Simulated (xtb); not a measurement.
# Frequency calculation, with input and output: C₂F₆

The run: frequency calculation of C₂F₆. Method and program: GFN2-xTB (xtb 6.7.1 later snapshot).

The geometry was optimised with GFN2-xTB.

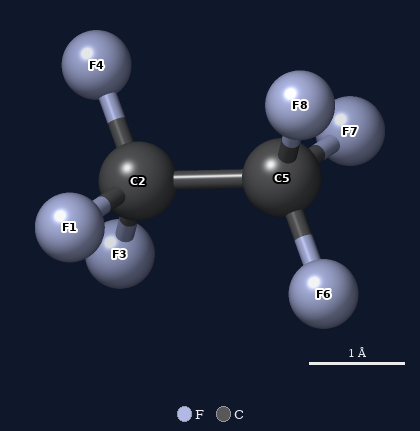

*The structure as given in the input (ball-and-stick view, seen at a tilt; atoms are numbered from 1 in the order of the input).*

## Input file (geom.xyz)
```
8
C2F6
F      1.075385    -0.783457     1.150892
C      0.667145    -0.399306    -0.052739
F      1.616441     0.351907    -0.598126
F      0.503288    -1.480784    -0.805446
C     -0.667162     0.399273     0.052780
F     -0.502225     1.482907     0.802139
F     -1.077398     0.779963    -1.151299
F     -1.615474    -0.350502     0.601798
```

Launch command:
```bash
xtb geom.xyz --ptb --hess --raman | tee geom.out
```

## Log
```
* xtb version 6.7.1
   ID    Z sym.   atoms
    1    9 F      1, 3, 4, 6-8
    2    6 C      2, 5

           -------------------------------------------------
          |                Calculation Setup                |
           -------------------------------------------------

          program call               : xtb geom.xyz --ptb --hess --raman
          coordinate file            : geom.xyz
          omp threads                :                     1

           -------------------------------------------------
          |                 G F N 2 - x T B                 |
           -------------------------------------------------

      * Hamiltonian:
        H0-scaling (s, p, d)           1.850000    2.230000    2.230000
        zeta-weighting                 0.500000
      * Dispersion:
        s8                             2.700000
        a1                             0.520000
        a2                             5.000000
        s9                             5.000000
      * Repulsion:
        kExp                           1.500000    1.000000
        rExp                           1.000000
      * Coulomb:
        alpha                          2.000000
        third order                    shell-resolved
        anisotropic                    true
        a3                             3.000000
        a5                             4.000000
        cn-shift                       1.200000
        cn-exp                         4.000000
        max-rad                        5.000000

          ...................................................
          :                      SETUP                      :
          :.................................................:
          :  # basis functions                  32          :
          :  # atomic orbitals                  32          :
          :  # shells                           16          :
          :  # electrons                        50          :
          :  max. iterations                   250          :
          :  Hamiltonian                  GFN2-xTB          :
          :  restarted?                      false          :
          :  GBSA solvation                  false          :
          :  PC potential                    false          :
          :  electronic temp.          300.0000000     K    :
          :  accuracy                    1.0000000          :
          :  -> integral cutoff          0.2500000E+02      :
          :  -> integral neglect         0.1000000E-07      :
          :  -> SCF convergence          0.1000000E-05 Eh   :
          :  -> wf. convergence          0.1000000E-03 e    :
          :  Broyden damping             0.4000000          :
          :  net charge                          0          :
          :  unpaired electrons                  0          :
          ...................................................

 iter      E             dE          RMSdq      gap      omega  full diag
   1    -32.6763782 -0.326764E+02  0.546E+00   13.60       0.0  T
   2    -32.7434262 -0.670480E-01  0.277E+00   12.55       1.0  T
   3    -32.7451543 -0.172813E-02  0.144E+00   12.89       1.0  T
   4    -32.7455662 -0.411918E-03  0.309E-02   12.92       1.1  T
   5    -32.7455695 -0.333639E-05  0.139E-02   12.91       2.5  T
   6    -32.7455704 -0.817818E-06  0.123E-03   12.92      28.7  T
   7    -32.7455704 -0.106238E-07  0.120E-04   12.91     294.0  T
   8    -32.7455704 -0.276046E-10  0.774E-06   12.91    4566.4  T

   *** convergence criteria satisfied after 8 iterations ***

         #    Occupation            Energy/Eh            Energy/eV
      -------------------------------------------------------------
         1        2.0000           -0.9450941             -25.7173
       ...           ...                  ...                  ...
        19        2.0000           -0.5946683             -16.1817
        20        2.0000           -0.5940639             -16.1653
        21        2.0000           -0.5940620             -16.1652
        22        2.0000           -0.5936372             -16.1537
        23        2.0000           -0.5936180             -16.1532
        24        2.0000           -0.5936155             -16.1531
        25        2.0000           -0.5408941             -14.7185 (HOMO)
        26                         -0.0662807              -1.8036 (LUMO)
        27                         -0.0456318              -1.2417
        28                         -0.0455834              -1.2404
        29                          0.0567815               1.5451
        30                          0.0680613               1.8520
       ...                                ...                  ...
        32                          0.1265559               3.4438
      -------------------------------------------------------------
                  HL-Gap            0.4746134 Eh           12.9149 eV
             Fermi-level           -0.3035874 Eh           -8.2610 eV

 SCC (total)                   0 d,  0 h,  0 min,  0.004 sec
 SCC setup                      ...        0 min,  0.000 sec (  1.587%)
 Dispersion                     ...        0 min,  0.000 sec (  0.637%)
 classical contributions        ...        0 min,  0.000 sec (  0.135%)
 integral evaluation            ...        0 min,  0.001 sec ( 15.594%)
 iterations                     ...        0 min,  0.002 sec ( 48.850%)
 molecular gradient             ...        0 min,  0.001 sec ( 29.308%)
 printout                       ...        0 min,  0.000 sec (  3.598%)

         :::::::::::::::::::::::::::::::::::::::::::::::::::::
         ::                     SUMMARY                     ::
         :::::::::::::::::::::::::::::::::::::::::::::::::::::
         :: total energy             -32.663465502052 Eh    ::
         :: gradient norm              0.000043451177 Eh/a0 ::
         :: HOMO-LUMO gap             12.914887631086 eV    ::
         ::.................................................::
         :: SCC energy               -32.745569327459 Eh    ::
         :: -> isotropic ES            0.081914564768 Eh    ::
         :: -> anisotropic ES          0.008347796133 Eh    ::
         :: -> anisotropic XC         -0.043340826048 Eh    ::
         :: -> dispersion             -0.004105615153 Eh    ::
         :: repulsion energy           0.082103825407 Eh    ::
         :: add. restraining           0.000000000000 Eh    ::
         :: total charge              -0.000000000000 e     ::
         :::::::::::::::::::::::::::::::::::::::::::::::::::::

           -------------------------------------------------
          |                Numerical Hessian                |
           -------------------------------------------------
step length          :   0.00500
SCC accuracy         :   0.30000
Hessian scale factor :   1.00000
frozen atoms in %    :   0.00000    0
RMS gradient         :   0.00004
estimated CPU  time      0.00 min
Hessian matrix computed using GFN2-xTB.

           -------------------------------------------------
          |                      P T B                      |
           -------------------------------------------------

                              @@@ @

Calculating vibrational intensities using PTB ...
estimated CPU  time      0.03 min
... done.

writing file <hessian>, containing the non-mass-weighted Hessian matrix in atomic units (Eₕ/Bohr²).

 projected vibrational frequencies (cm⁻¹)
eigval :       -0.00    -0.00    -0.00     0.00     0.00     0.00
eigval :       36.95   166.38   166.43   322.37   343.37   343.38
eigval :      456.02   456.03   550.17   550.19   619.26   746.05
eigval :     1041.45  1118.43  1118.71  1136.80  1137.17  1212.44
           -------------------------------------------------
          |                Property Printout                |
           -------------------------------------------------

    * Orbital Energies and Occupations

         #    Occupation            Energy/Eh            Energy/eV
      -------------------------------------------------------------
         1        2.0000           -0.9450941             -25.7173
       ...           ...                  ...                  ...
        13        2.0000           -0.6749643             -18.3667
        14        2.0000           -0.6255702             -17.0226
        15        2.0000           -0.6065327             -16.5046
        16        2.0000           -0.6065308             -16.5045
        17        2.0000           -0.6064655             -16.5028
        18        2.0000           -0.6064635             -16.5027
        19        2.0000           -0.5946683             -16.1817
        20        2.0000           -0.5940640             -16.1653
        21        2.0000           -0.5940620             -16.1653
        22        2.0000           -0.5936372             -16.1537
        23        2.0000           -0.5936180             -16.1532
        24        2.0000           -0.5936155             -16.1531
        25        2.0000           -0.5408941             -14.7185 (HOMO)
        26                         -0.0662808              -1.8036 (LUMO)
        27                         -0.0456318              -1.2417
        28                         -0.0455835              -1.2404
        29                          0.0567814               1.5451
        30                          0.0680612               1.8520
        31                          0.1264965               3.4421
        32                          0.1265558               3.4438
      -------------------------------------------------------------
                  HL-Gap            0.4746133 Eh           12.9149 eV
             Fermi-level           -0.3035875 Eh           -8.2610 eV

     #   Z          covCN         q      C6AA      α(0)
     1   9          0.791    -0.161    10.838     3.889
     2   6          3.327     0.482    17.455     6.636
     3   9          0.791    -0.161    10.838     3.889
     4   9          0.791    -0.161    10.838     3.889
     5   6          3.327     0.482    17.455     6.636
     6   9          0.791    -0.161    10.838     3.889
     7   9          0.791    -0.161    10.838     3.889
     8   9          0.791    -0.161    10.838     3.889

 Mol. C6AA /au·bohr⁶  :        779.642274
 Mol. C8AA /au·bohr⁸  :      15806.693233
 Mol. α(0) /au        :         36.603962
Molecule has the following symmetry elements: (i) (C3) 3*(C2) (S6) 3*(sigma)
It seems to be the D3d point group

Wiberg/Mayer (AO) data.
largest (>0.10) Wiberg bond orders for each atom

 ---------------------------------------------------------------------------
     #   Z sym  total        # sym  WBO       # sym  WBO       # sym  WBO
 ---------------------------------------------------------------------------
     1   9      1.112 --     2      0.977
     2   6      3.880 --     3      0.977     1      0.977     4      0.977
                             5      0.875
     3   9      1.112 --     2      0.977
     4   9      1.112 --     2      0.977
     5   6      3.880 --     8      0.977     6      0.977     7      0.977
                             2      0.875
     6   9      1.112 --     5      0.977
     7   9      1.112 --     5      0.977
     8   9      1.112 --     5      0.977
 ---------------------------------------------------------------------------

Topologies differ in total number of bonds
Writing topology from bond orders to xtbtopo.mol

molecular dipole:
                 x           y           z       tot (Debye)
 q only:       -0.000      -0.000       0.000
   full:       -0.000      -0.000       0.000       0.000
molecular quadrupole (traceless):
                xx          xy          yy          xz          yz          zz
 q only:       -0.344       0.379       0.061       0.050      -0.030       0.284
  q+dip:        0.705      -0.774      -0.125      -0.102       0.061      -0.580
   full:        0.283      -0.310      -0.051      -0.041       0.025      -0.233

           -------------------------------------------------
          |               Frequency Printout                |
           -------------------------------------------------
 projected vibrational frequencies (cm⁻¹)
eigval :       -0.00    -0.00    -0.00     0.00     0.00     0.00
eigval :       36.95   166.38   166.43   322.37   343.37   343.38
eigval :      456.02   456.03   550.17   550.19   619.26   746.05
eigval :     1041.45  1118.43  1118.71  1136.80  1137.17  1212.44
 reduced masses (amu)
    1:     18.15    2:     18.63    3:     17.64    4:     17.80    5:     17.92    6:     17.37
    7:     19.00    8:     18.58    9:     18.58   10:     18.74   11:     18.81   12:     18.81
   13:     18.09   14:     18.09   15:     17.56   16:     17.56   17:     16.51   18:     17.61
   19:     14.29   20:     13.02   21:     13.02   22:     13.49   23:     13.49   24:     12.76
 IR intensities (km·mol⁻¹)
    1:      0.00    2:      0.00    3:      0.00    4:      0.00    5:      0.00    6:      0.00
    7:      0.00    8:      4.60    9:      4.58   10:      0.00   11:      0.00   12:      0.00
   13:     15.86   14:     15.80   15:      0.00   16:      0.00   17:     67.30   18:      0.00
   19:    319.74   20:      0.00   21:      0.00   22:    600.88   23:    600.88   24:      0.00
 Raman intensities (Ä⁴*amu⁻¹)
    1:      0.00    2:      0.00    3:      0.00    4:      0.00    5:      0.00    6:      0.00
    7:      0.00    8:      0.00    9:      0.00   10:      0.88   11:      0.76   12:      0.76
   13:      0.00   14:      0.00   15:      1.68   16:      1.68   17:      0.00   18:      7.24
   19:      0.00   20:      1.31   21:      1.30   22:      0.00   23:      0.00   24:      2.11
 output can be read by thermo (or use thermo option).
 writing <g98.out> molden fake output.
 recommended (thermochemical) frequency scaling factor: 1.0
           -------------------------------------------------
          |             Thermodynamic Functions             |
           -------------------------------------------------

d3d symmetry found (for desy threshold:  0.10E+00) used in thermo

          ...................................................
          :                      SETUP                      :
          :.................................................:
          :  # frequencies                          18      :
          :  # imaginary freq.                       0      :
          :  linear?                             false      :
          :  only rotor calc.                    false      :
          :  symmetry                              d3d      :
          :  rotational number                       6      :
          :  scaling factor                  1.0000000      :
          :  rotor cutoff                   50.0000000 cm⁻¹ :
          :  imag. cutoff                  -20.0000000 cm⁻¹ :
          :.................................................:

    mode    ω/cm⁻¹     T·S(HO)/kcal·mol⁻¹    T·S(FR)/kcal·mol⁻¹   T·S(vib)
   ------------------------------------------------------------------------
       1     36.95    -1.61480 ( 22.98%)    -1.14557 ( 77.02%)    -1.25340
       2    166.38    -0.73821 ( 99.19%)    -0.70027 (  0.81%)    -0.73790
       3    166.43    -0.73805 ( 99.19%)    -0.70018 (  0.81%)    -0.73774
   ------------------------------------------------------------------------

   temp. (K)  partition function   enthalpy   heat capacity  entropy
                                   cal/mol     cal/K/mol   cal/K/mol   J/K/mol
 298.15  VIB   63.3                 2824.908     18.049     16.503
         ROT  0.472E+05              888.727      2.981     24.367
         INT  0.299E+07             3713.635     21.030     40.870
         TR   0.496E+26             1481.212      4.968     40.678
         TOT                        5194.8478    25.9978    81.5487   341.1999

       T/K    H(0)-H(T)+PV         H(T)/Eh          T*S/Eh         G(T)/Eh
   ------------------------------------------------------------------------
    298.15    0.827852E-02    0.345267E-01    0.387464E-01   -0.421976E-02
   ------------------------------------------------------------------------

         :::::::::::::::::::::::::::::::::::::::::::::::::::::
         ::                  THERMODYNAMIC                  ::
         :::::::::::::::::::::::::::::::::::::::::::::::::::::
         :: total free energy         -32.667685257241 Eh   ::
         ::.................................................::
         :: total energy              -32.663465502052 Eh   ::
         :: zero point energy           0.026248163909 Eh   ::
         :: G(RRHO) w/o ZPVE           -0.030467919098 Eh   ::
         :: G(RRHO) contrib.           -0.004219755189 Eh   ::
         :::::::::::::::::::::::::::::::::::::::::::::::::::::

           -------------------------------------------------
          | TOTAL ENERGY              -32.663465502052 Eh   |
          | TOTAL ENTHALPY            -32.628938821273 Eh   |
          | TOTAL FREE ENERGY         -32.667685257241 Eh   |
          | GRADIENT NORM               0.000043409497 Eh/α |
          | HOMO-LUMO GAP              12.914885610811 eV   |
           -------------------------------------------------

------------------------------------------------------------------------
------------------------------------------------------------------------
 total:
 *  cpu-time:     0 d,  0 h,  0 min,  1.821 sec
 * ratio c/w:     1.000 speedup
 SCF:
 *  cpu-time:     0 d,  0 h,  0 min,  0.004 sec
 * ratio c/w:     0.997 speedup
 analytical hessian:
 *  cpu-time:     0 d,  0 h,  0 min,  1.811 sec
 * ratio c/w:     1.000 speedup
```

## Standard error
```
normal termination of xtb
```

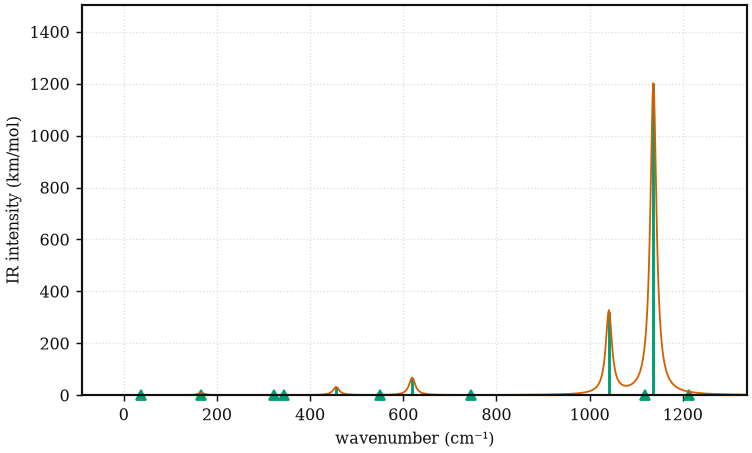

*Harmonic infrared spectrum, unscaled: sticks (degenerate modes added up, dark ones marked on the axis) with a Lorentzian envelope of 16 cm⁻¹ full width, scaled to the tallest stick.*

18 modes from 37 to 1212 cm⁻¹, none imaginary. The strongest line is at 1137 cm⁻¹ (1202 km/mol).

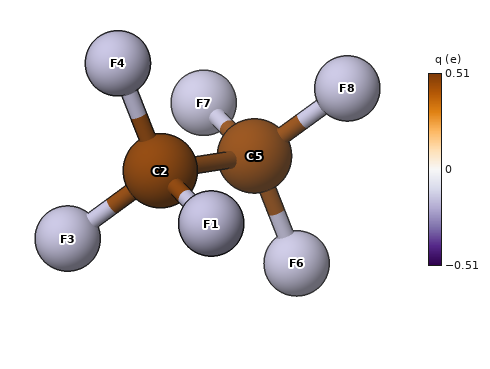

*Mulliken charges, as the colour of each atom (ball-and-stick view, seen at a tilt; atoms are numbered from 1 in the order of the input).*

By element: F −0.16 and C +0.48 e.

## Summary

```csv
quantity,value
outcome,converged
electrons treated,50
total energy,−32.663466 hartree
dispersion energy,−0.004106 hartree
basis functions,32
HOMO,−14.72 eV
LUMO,−1.80 eV
zero-point energy,0.026248 hartree
dipole moment,0.00 D
"wavenumbers, lowest and highest",37 and 1212 cm⁻¹
hardware,"1 thread of Arm Neoverse V2, 24 GiB of memory available, shared host"
wall time,1.9 s
peak memory,0.076 GiB
```
